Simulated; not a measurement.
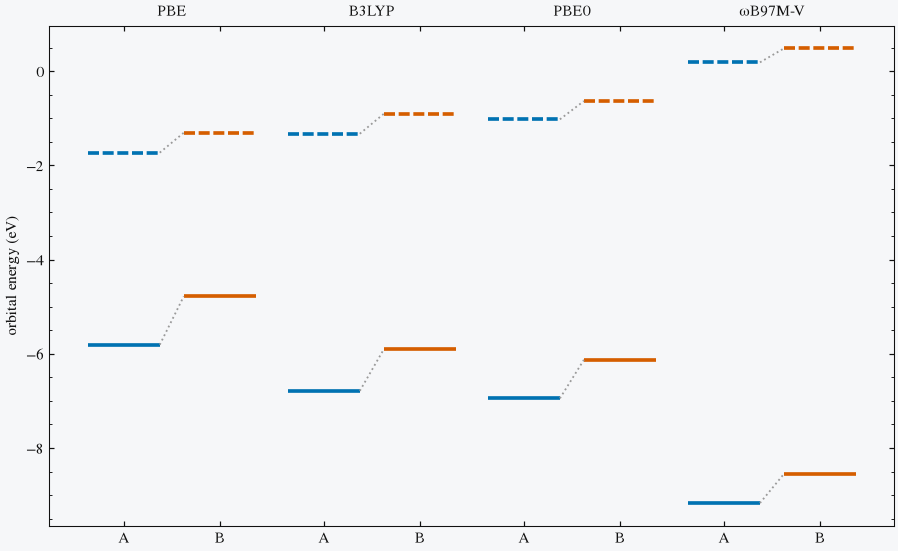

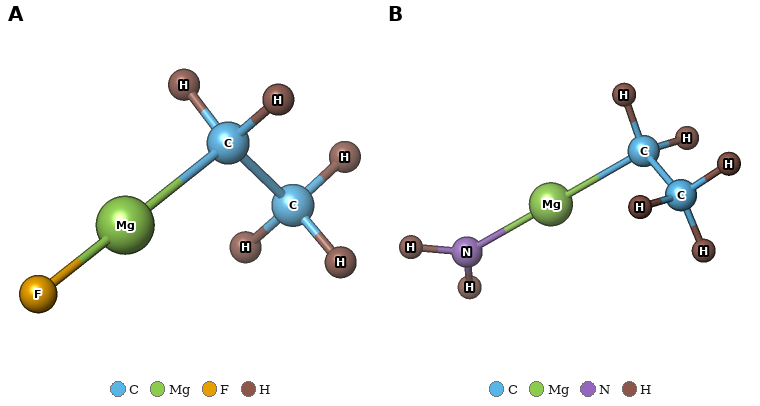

One change: A, C₂H₅FMg (SMILES C[CH2][Mg][F]), becomes B, C₂H₇MgN (SMILES C[CH2][Mg][NH2]). F on Mg is replaced by NH₂. HOMO (solid) and LUMO (dashed) computed in def2-TZVPP at PBE0-D4/def2-TZVP geometries, both minima by their frequencies, gas phase. Empty levels above zero depend strongly on the basis.

> What does the change do to HOMO and LUMO?

PBE: the HOMO rises by 1.03 eV, the LUMO rises by 0.42 eV, and the separation goes from 4.08 to 3.47 eV. B3LYP: the HOMO rises by 0.88 eV, the LUMO rises by 0.42 eV, and the separation goes from 5.46 to 5.00 eV. PBE0: the HOMO rises by 0.82 eV, the LUMO rises by 0.39 eV, and the separation goes from 5.92 to 5.49 eV. ωB97M-V: the HOMO rises by 0.62 eV, the LUMO rises by 0.30 eV, and the separation goes from 9.36 to 9.03 eV.

> Do the functionals agree on the effect?

They agree on the direction for both levels; the HOMO shift lies between 0.62 and 1.03 eV and the LUMO shift between 0.30 and 0.42 eV, while the separations themselves differ by up to 5.6 eV between functionals.

Caveats: one conformer of each flexible molecule.
